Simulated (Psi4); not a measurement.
# WOF4 (SMILES O=[W](F)(F)(F)F), step by step, part 3 of 3

Psi4 1.11. The steps go on from the part before.

## 6. The doublet anion: a geometry optimisation at UB3LYP/def2-SVPD (density fitting, core potential) (run 5)

calc.inp reads:

```
memory 1.6 GB

molecule {
  -1 2
  O
  W 1 R2
  F 2 R3 1 A3
  F 2 R4 1 A4 3 D4
  F 2 R5 1 A5 4 D5
  F 2 R6 1 A6 4 D6

  R2 = 1.683186
  R3 = 1.86998
  A3 = 104.86358
  R4 = 1.869974
  A4 = 104.85746
  D4 = -90.00301
  R5 = 1.869975
  A5 = 104.86576
  D5 = -90.00608
  R6 = 1.86999
  A6 = 104.85486
  D6 = 179.99649
  units angstrom
  symmetry c1
}

set basis def2-SVPD
set reference uks
set geom_maxiter 50

E = optimize('b3lyp')
```

Started as:

```bash
psi4 -n 1 calc.inp calc.out
```

calc.out:

```text
Psi4 1.11 release

gradient() will perform analytic gradient computation.

   => Loading Basis Set <=

    Name: DEF2-SVPD
    Role: ORBITAL
    Keyword: BASIS

    !!!  WARNING: ECP capability is in beta. Please check occupations closely.  !!!

         ---------------------------------------------------------
                                   SCF
                              UKS Reference
                        1 Threads,   1525 MiB Core
         ---------------------------------------------------------

  ==> Geometry <==

    Molecular point group: c1
    Full point group: C1

    Geometry (in Angstrom), charge = -1, multiplicity = 2:

       Center              X                  Y                   Z               Mass
    ------------   -----------------  -----------------  -----------------  -----------------
         O           -0.000022304291     0.000009214776    -1.717696982469    15.994914619570
         W           -0.000022304291     0.000009214776    -0.034510982469   183.950930920000
         F           -0.000022304291    -1.807400002022     0.445173417355    18.998403162730
         F           -1.807476945965     0.000104168340     0.444978819248    18.998403162730
         F            0.000264438293     1.807395323755     0.445240902859    18.998403162730
         F            1.807469550124    -0.000196469605     0.444900901006    18.998403162730

  Running in c1 symmetry.

  Rotational constants: A =      0.09035  B =      0.09034  C =      0.06790 [cm^-1]
  Rotational constants: A =   2708.51384  B =   2708.36250  C =   2035.70343 [MHz]
  Nuclear repulsion =  322.698444035362286

  Charge       = -1
  Multiplicity = 2
  Electrons    = 59
  Nalpha       = 30
  Nbeta        = 29

  ==> Algorithm <==

  SCF Algorithm Type is DF.
  DIIS enabled.
  MOM disabled.
  Fractional occupation disabled.
  Guess Type is SAD.
  Energy threshold   = 1.00e-08
  Density threshold  = 1.00e-08
  Integral threshold = 1.00e-12

  ==> Primary Basis <==

  Basis Set: DEF2-SVPD
    Blend: DEF2-SVPD
    Number of shells: 58
    Number of basis functions: 150
    Number of Cartesian functions: 165
    Spherical Harmonics?: true
    Max angular momentum: 3

  Core potential: DEF2-SVPD
    Number of shells: 4
    Number of ECP primitives: 10
    Number of ECP core electrons: 60
    Max angular momentum: 3

  ==> DFT Potential <==

   => LibXC <=

    Version 7.1.2

   => Composite Functional: B3LYP <=

    B3LYP Hyb-GGA Exchange-Correlation Functional

    Deriv               =              1
    GGA                 =           TRUE
    Meta                =          FALSE

    Exchange Hybrid     =           TRUE
    MP2 Hybrid          =          FALSE

   => Exchange Functionals <=

    0.0800   Slater exchange
    0.7200         Becke 88

   => Exact (HF) Exchange <=

    0.2000               HF

   => Correlation Functionals <=

    0.1900   Vosko, Wilk & Nusair (VWN5_RPA)
    0.8100   Lee, Yang & Parr

   => LibXC Density Thresholds  <==

    XC_HYB_GGA_XC_B3LYP:  1.00E-15

   => Molecular Quadrature <=

    Radial Scheme          =       TREUTLER
    Pruning Scheme         =           NONE
    Nuclear Scheme         =       TREUTLER

    Blocking Scheme        =         OCTREE
    BS radius alpha        =              1
    Pruning alpha          =              1
    Radial Points          =             75
    Spherical Points       =            302
    Total Points           =         131220
    Total Blocks           =           1053
    Max Points             =            256
    Max Functions          =            147
    Weights Tolerance      =       1.00E-15

   => Loading Basis Set <=

    Name: (DEF2-SVPD AUX)
    Role: JKFIT
    Keyword: DF_BASIS_SCF

  ==> Integral Setup <==

  DFHelper Memory: AOs need 0.110 GiB; user supplied 0.655 GiB.
  SCF_SUBTYPE=INCORE selected. In-core MEM_DF algorithm will be used.
  Using in-core AOs.

  ==> MemDFJK: Density-Fitted J/K Matrices <==

    J tasked:                   Yes
    K tasked:                   Yes
    wK tasked:                   No
    Memory [MiB]:               671
    Algorithm:                 Core
    Schwarz Cutoff:           1E-12
    Mask sparsity (%):       2.0089
    Fitting Condition:        1E-10

   => Auxiliary Basis Set <=

  Basis Set: (DEF2-SVPD AUX)
    Blend: DEF2-UNIVERSAL-JKFIT
    Number of shells: 170
    Number of basis functions: 612
    Number of Cartesian functions: 806
    Spherical Harmonics?: true
    Max angular momentum: 6

  Cached 100.0% of DFT collocation blocks in 0.462 [GiB].

  Minimum eigenvalue in the overlap matrix is 9.5920433124E-04.
  Reciprocal condition number of the overlap matrix is 1.2641683321E-04.
    Using symmetric orthogonalization.

  ==> Pre-Iterations <==

  SCF Guess: Superposition of Atomic Densities via on-the-fly atomic UHF (no occupation information).

   -------------------------
    Irrep   Nso     Nmo
   -------------------------
     A        150     150
   -------------------------
    Total     150     150
   -------------------------

  ==> Iterations <==

                           Total Energy        Delta E     RMS |[F,P]|

[... 4 lines left out ...]
   @DF-UKS iter   4:  -541.59091707066568   -1.19508e-01   3.78540e-03 DIIS/ADIIS
[... 4 lines left out ...]
   @DF-UKS iter   9:  -541.71217990661160   -1.73677e-04   3.50710e-05 DIIS
[... 4 lines left out ...]
   @DF-UKS iter  14:  -541.71224125683079   -3.52588e-09   1.02560e-07 DIIS
[... 4 lines left out ...]
  Energy and wave function converged.
[... 12 lines left out ...]
   @S   Observed:                5.000000000E-01
[... 50 lines left out ...]
    Two-Electron Energy =                 612.6777559494349816
[... 27 lines left out ...]
 Dipole X            :         -0.0032150            0.0030650           -0.0001499
[... 134 lines left out ...]
	Measures of convergence in internal coordinates in au.
[... 162 lines left out ...]
                           Total Energy        Delta E     RMS |[F,P]|
[... 5 lines left out ...]
   @DF-UKS iter   4:  -541.72794855755285   -1.93205e-04   6.07052e-05 DIIS
[... 4 lines left out ...]
   @DF-UKS iter   9:  -541.72798011529289   -5.70537e-09   1.00496e-07 DIIS
[... 12 lines left out ...]
   @Spin Contamination Metric:   3.676210063E-03
[... 5 lines left out ...]
    Final Occupation by Irrep:
[... 13 lines left out ...]
    DFT Exchange-Correlation Energy =     -47.1232710141746551
[... 27 lines left out ...]
 Dipole Y            :          0.0019839           -0.0018320            0.0001520
[... 101 lines left out ...]
	   Step    Total Energy     Delta E     Max Force     RMS Force      Max Disp      RMS Disp
[... 127 lines left out ...]
   @DF-UKS iter   1:  -541.73008322990950    2.17722e-02   1.09928e-04 DIIS/ADIIS
[... 4 lines left out ...]
   @DF-UKS iter   6:  -541.73018301233878   -5.16096e-08   4.90350e-07 DIIS
[... 4 lines left out ...]
  Energy and wave function converged.
[... 12 lines left out ...]
   @S   Observed:                5.000000000E-01
[... 14 lines left out ...]
    Two-Electron Energy =                 599.5195203672036541
[... 27 lines left out ...]
 Dipole X            :         -0.0021838            0.0020645           -0.0001193
[... 97 lines left out ...]
	Measures of convergence in internal coordinates in au.
[... 125 lines left out ...]
   @DF-UKS iter   0:  -541.73012867874331   -5.41730e+02   1.10251e-03
[... 4 lines left out ...]
   @DF-UKS iter   5:  -541.73078089730018   -4.29351e-07   2.26611e-06 DIIS
[... 4 lines left out ...]
  Energy and wave function converged.
[... 12 lines left out ...]
   @S   Observed:                5.000000000E-01
[... 14 lines left out ...]
    Two-Electron Energy =                 600.0990151659060530
[... 27 lines left out ...]
 Dipole X            :         -0.0017945            0.0014792           -0.0003154
[... 97 lines left out ...]
	Measures of convergence in internal coordinates in au.
[... 131 lines left out ...]
   @DF-UKS iter   0:  -541.72761980176153   -5.41728e+02   1.85442e-03
[... 4 lines left out ...]
   @DF-UKS iter   5:  -541.73119740387858   -1.70482e-06   3.50990e-06 DIIS
[... 4 lines left out ...]
  Energy and wave function converged.
[... 12 lines left out ...]
   @S   Observed:                5.000000000E-01
[... 14 lines left out ...]
    Two-Electron Energy =                 600.6957114522274424
[... 27 lines left out ...]
 Dipole X            :          0.0057590           -0.0054767            0.0002823
[... 97 lines left out ...]
	Measures of convergence in internal coordinates in au.
[... 125 lines left out ...]
   @DF-UKS iter   0:  -541.73148602416074   -5.41731e+02   1.14812e-04
[... 4 lines left out ...]
   @DF-UKS iter   5:  -541.73102198722711   -5.98516e-09   1.12198e-07 DIIS
[... 12 lines left out ...]
   @S^2 Expected:                7.500000000E-01
[... 11 lines left out ...]
  @DF-UKS Final Energy:  -541.73102198737888
[... 7 lines left out ...]
    Empirical Dispersion Energy =           0.0000000000000000
[... 27 lines left out ...]
 Dipole Z            :         -8.2281922            8.0924504           -0.1357418
[... 102 lines left out ...]
	  Convergence Criteria     1.00e-06 *    3.00e-04 *             o    1.20e-03 *             o
[... 126 lines left out ...]
   @DF-UKS iter   2:  -541.73107310674368    1.57609e-06   1.42821e-05 DIIS
[... 4 lines left out ...]
   @DF-UKS iter   7:  -541.73107490829773   -3.29692e-12   5.41078e-09 DIIS
[... 12 lines left out ...]
   @S   Expected:                5.000000000E-01
[... 50 lines left out ...]
    One-Electron Energy =               -1406.5040618162877308
[... 4 lines left out ...]
    Total Energy =                       -541.7310749082977281
[... 1 line left out ...]
  UHF NO Occupations:
  HONO-2 :   28  A 1.9995497
  HONO-1 :   29  A 1.9995495
  HONO-0 :   30  A 1.0000000
  LUNO+0 :   31  A 0.0004505
  LUNO+1 :   32  A 0.0004503
  LUNO+2 :   33  A 0.0003300
  LUNO+3 :   34  A 0.0000859

Computation Completed

Properties will be evaluated at   0.000000,   0.000000,   0.000000 [a0]

Properties computed using the SCF density matrix

 Multipole Moments:

 ------------------------------------------------------------------------------------
     Multipole            Electronic (a.u.)      Nuclear  (a.u.)        Total (a.u.)
 ------------------------------------------------------------------------------------

 L = 1.  Multiply by 2.5417464519 to convert [e a0] to [Debye]
 Dipole X            :          0.0005835           -0.0006770           -0.0000935
 Dipole Y            :         -0.0019739            0.0017143           -0.0002596
 Dipole Z            :         -8.2756913            8.1377521           -0.1379392
 Magnitude           :                                                    0.1379395

 ------------------------------------------------------------------------------------

	total time  =         11 seconds =       0.18 minutes

         ------------------------------------------------------------
                                   SCF GRAD
         ------------------------------------------------------------

  ==> Geometry <==

    Molecular point group: c1
    Full point group: C1

    Geometry (in Angstrom), charge = -1, multiplicity = 2:

       Center              X                  Y                   Z               Mass
    ------------   -----------------  -----------------  -----------------  -----------------
         O            0.000004926587    -0.000012475111    -1.778460534173    15.994914619570
         W            0.000004926587    -0.000012475111    -0.069157141708   183.950930920000
         F            0.000004926587    -1.853717872848     0.541782731982    18.998403162730
         F           -1.853884600308     0.000085937367     0.541620770776    18.998403162730
         F           -0.000108861326     1.853784962469     0.541768239272    18.998403162730
         F            1.853936685921    -0.000021734550     0.541739057935    18.998403162730

  Nuclear repulsion =  311.149148895820247

   => Molecular Quadrature <=

    Radial Scheme          =       TREUTLER
    Pruning Scheme         =           NONE
    Nuclear Scheme         =       TREUTLER

    Blocking Scheme        =         OCTREE
    BS radius alpha        =              1
    Pruning alpha          =              1
    Radial Points          =             75
    Spherical Points       =            302
    Total Points           =         131413
    Total Blocks           =           1058
    Max Points             =            256
    Max Functions          =            146
    Weights Tolerance      =       1.00E-15

  -Total Gradient:
     Atom            X                  Y                   Z
    ------   -----------------  -----------------  -----------------
       1       -0.000002546729     0.000002264417     0.000071211590
       2       -0.000017821339    -0.000037317868     0.000066042975
       3        0.000125530959     0.000077488667    -0.000137278395
       4        0.000032819545    -0.000117368407    -0.000121794284
       5       -0.000131249197    -0.000047990821    -0.000127509154
       6       -0.000006681563     0.000122428389    -0.000112244768

	total time  =          6 seconds =       0.10 minutes

    			-----------------------------------------

    			 OPTKING 3.0: for geometry optimizations

    			        with contributions from

    			-----------------------------------------

	                            ===> Fragment 1 <==

	 Z (Atomic Numbers)          Masses                          Geom
	       8.000000            15.994915          0.00000931 -0.00002357 -3.36080333
	      74.000000            183.950931         0.00000931 -0.00002357 -0.13068806
	       9.000000            18.998403          0.00000931 -3.50301909  1.02382098
	       9.000000            18.998403         -3.50333416  0.00016240  1.02351492
	       9.000000            18.998403         -0.00020572  3.50314587  1.02379360
	       9.000000            18.998403          3.50343259 -0.00004107  1.02373845

	 - Coordinate -           - BOHR/RAD -       - ANG/DEG -
	 R(1,2)           =         3.230115           1.709303
	 R(2,3)           =         3.688342           1.951787
	 R(2,4)           =         3.688577           1.951911
[... 41 lines of this table left out ...]
	 O(6,2,4,5)       =        -0.603212         -34.561499

	        --- Internal Coordinate Step in ANG or DEG, aJ/ANG or AJ/DEG ---
	-------------------------------------------------------------------------------
	           Coordinate      Previous         Force          Change          New
	           ----------      --------        ------          ------        ------
	               R(1,2)       1.70930        0.00108        0.00006       1.70936
	               R(2,3)       1.95179        0.00081        0.00012       1.95190
	               R(2,4)       1.95191        0.00042        0.00002       1.95193
[... 41 lines of this table left out ...]
	           O(6,2,4,5)     -34.56150       -0.00000       -0.05367     -34.61517
	-------------------------------------------------------------------------------

	                                 ==> Convergence Check <==

	Measures of convergence in internal coordinates in au.

	Criteria marked as inactive (o), active & met (*), and active & unmet ( ).

	----------------------------------------------------------------------------------------------
	   Step    Total Energy     Delta E     Max Force     RMS Force      Max Disp      RMS Disp
	----------------------------------------------------------------------------------------------
	  Convergence Criteria     1.00e-06 *    3.00e-04 *             o    1.20e-03 *             o
	----------------------------------------------------------------------------------------------
	     7    -541.73107491   -5.29e-05      1.31e-04 *    3.12e-05 o    1.14e-03 *    6.24e-04 o  ~
	----------------------------------------------------------------------------------------------

Next Geometry in Ang
	Fragment 1 (Ang)

	    O   0.0000205632  -0.0000067458  -1.7792192295
	    W  -0.0000057958   0.0000010974  -0.0698542946
	    F  -0.0000125075  -1.8534677124   0.5421754482
	    F  -1.8535684887   0.0000456747   0.5419698366
	    F  -0.0000380785   1.8535078132   0.5421492797
	    F   1.8535623113   0.0000262151   0.5420720837

    Final optimized geometry and variables:
    Molecular point group: c1
    Full point group: C1

    Geometry (in Angstrom), charge = -1, multiplicity = 2:

    O
    W             1          R2
    F             2          R3      1          A3
    F             2          R4      1          A4      3          D4
    F             2          R5      1          A5      4          D5
    F             2          R6      1          A6      4          D6

    A3        =  108.2410649252
    A4        =  108.2348578399
    A5        =  108.2398151529
    A6        =  108.2377676362
    D4        =  -90.0030415079
    D5        =  -89.9934416207
    D6        = -179.9972446551
    R2        =    1.7093033925
    R3        =    1.9517866766
    R4        =    1.9519108704
    R5        =    1.9518695586
    R6        =    1.9519879956

    Psi4 run time: 0:02:27.58

[set-up sections that repeat, and orbital energies of the middle runs, are left out above]
```

On the terminal:

```text
Optimizer: Optimization complete!
```

Run time: 2.5 min. Hardware: 1 thread of AMD EPYC 7B13 (Zen 3), shared host; peak memory 0.91 GiB.

Steps, from the record of the run:

```
step  energy from the first frame kept (eV)  largest force (eV/Å)
   0                                 0.0000                2.7448
   1                                -0.4283                1.5877
   2                                -0.4882                0.2434
   3                                -0.5045                0.2405
   4                                -0.5158                0.0568
   5                                -0.5111                0.0124
   6                                -0.5125                0.0104
```

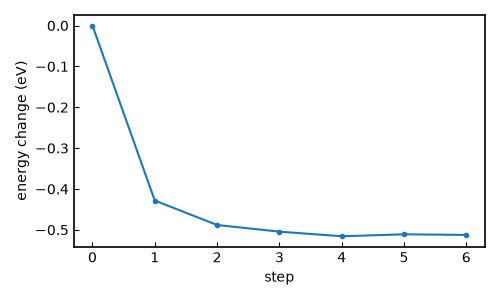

Energy along the run.

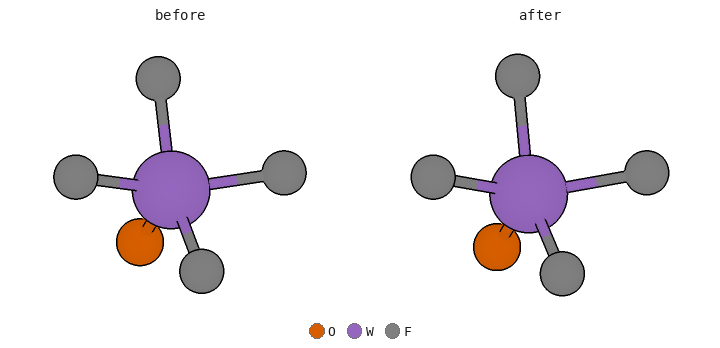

Before and after, at one scale.

After the run. Bond lengths: O1–W2 1.709 Å, W2–F3 1.952 Å, W2–F4 1.952 Å, W2–F5 1.952 Å, W2–F6 1.952 Å. Angles: O1–W2–F3 108.2°, O1–W2–F4 108.2°, O1–W2–F5 108.2°, O1–W2–F6 108.2°, F3–W2–F4 84.4°, F3–W2–F5 143.5°, F3–W2–F6 84.4°, F4–W2–F5 84.4°, F4–W2–F6 143.5°, F5–W2–F6 84.4°.

## 7. What came out

The summary covers parts 1 to 3.

| quantity | value |
| --- | --- |
| run 1, B3LYP/def2-SVPD: total energy at the end | -541.62926 Eh |
| run 1, B3LYP/def2-SVPD: dipole moment | 0.33 D |
| run 1, B3LYP/def2-SVPD: HOMO energy | -11.61 eV |
| run 1, B3LYP/def2-SVPD: LUMO energy | -4.81 eV |
| run 1, B3LYP/def2-SVPD: HOMO–LUMO gap | 6.81 eV |
| doublet cation, run 2: total energy | -541.11344 Eh |
| doublet cation, run 2: HOMO energy (highest over α and β) | -18.41 eV |
| doublet cation, run 2: LUMO energy (lowest over α and β) | -16.49 eV |
| doublet cation, run 2: ⟨S²⟩ | 0.764 |
| doublet anion, run 4: total energy | -541.71225 Eh |
| doublet anion, run 4: HOMO energy (highest over α and β) | 0.31 eV |
| doublet anion, run 4: LUMO energy (lowest over α and β) | 3.80 eV |
| doublet anion, run 4: ⟨S²⟩ | 0.753 |
| doublet anion, run 5: total energy at the end | -541.73107 Eh |
| doublet anion, run 5: HOMO energy (highest over α and β) | -0.79 eV |
| doublet anion, run 5: LUMO energy (lowest over α and β) | 2.79 eV |
| doublet anion, run 5: ⟨S²⟩ | 0.753 |
| doublet cation, run 3 | no result (stopped) |
| adiabatic electron affinity (to the doublet anion, no zero-point term) | 2.771 eV |

In words: The adiabatic electron affinity (to the doublet anion, no zero-point term) is 2.77 eV (267 kJ/mol). The optimisation (run 1, B3LYP/def2-SVPD) took 10 steps and changed the energy by -0.043 eV. The HOMO (doublet anion, run 4) lies at positive energy, 0.31 eV; only total energies tell whether the electron is bound. The optimisation (doublet anion, run 5) took 7 steps and changed the energy by -0.512 eV. 1 of the 5 runs did not end normally.
